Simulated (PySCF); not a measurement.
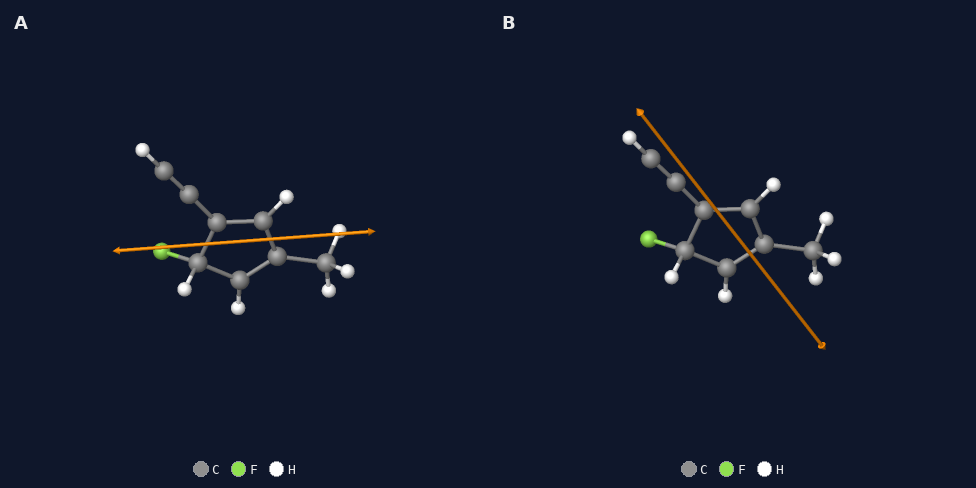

The double arrows show the directions of two transition dipoles from the ground state (lengths mean nothing). Computed geometry: GFN2-xTB optimisation. No frequency run is at hand to confirm it as a minimum. Level of theory: TDDFT CAM-B3LYP/def2-SVPD, vertical, gas phase, core orbitals frozen in the response (PySCF 2.14.0).

One belongs to singlet state 1 and one to singlet state 7. Which is which?

Answer. A: state 7, 6.75 eV (184 nm), oscillator strength 0.041, of mixed character, with the largest part HOMO−3 → LUMO (weight 0.49).
B: state 1, 3.99 eV (311 nm), oscillator strength 0.16, mainly HOMO → LUMO (weight 0.96).

Time and hardware: the TDDFT CAM-B3LYP/def2-SVPD run behind this (16 atoms in its input) needed 80 s of wall time on one thread of Arm Neoverse V1, with a peak memory of 1.1 GiB. The host was shared with other jobs, which can slow a run.
